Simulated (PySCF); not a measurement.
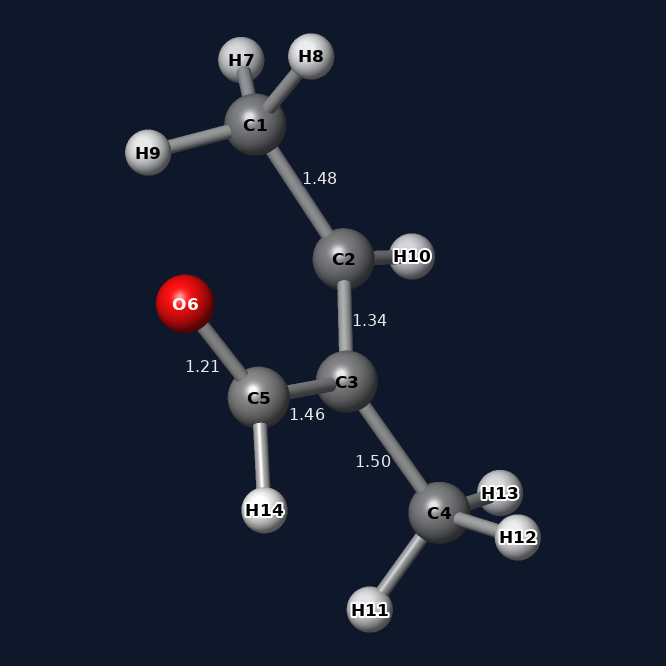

Bond lengths are marked in Å; every bond is drawn as one stick. The computed structure is the end point of a GFN2-xTB optimisation. No frequency run is at hand to confirm it as a minimum.

**Assign a bond order to each marked bond.**

C1–C2 single; C2–C3 double; C3–C4 single; C3–C5 single; C5–O6 double.

**Give the structure as SMILES.**

C/C=C(/C)C=O

Run time: the TDDFT wB97X-D/def2-SVPD run behind this (14 atoms in its input) took 25 s of wall time on one thread (processor not recorded).
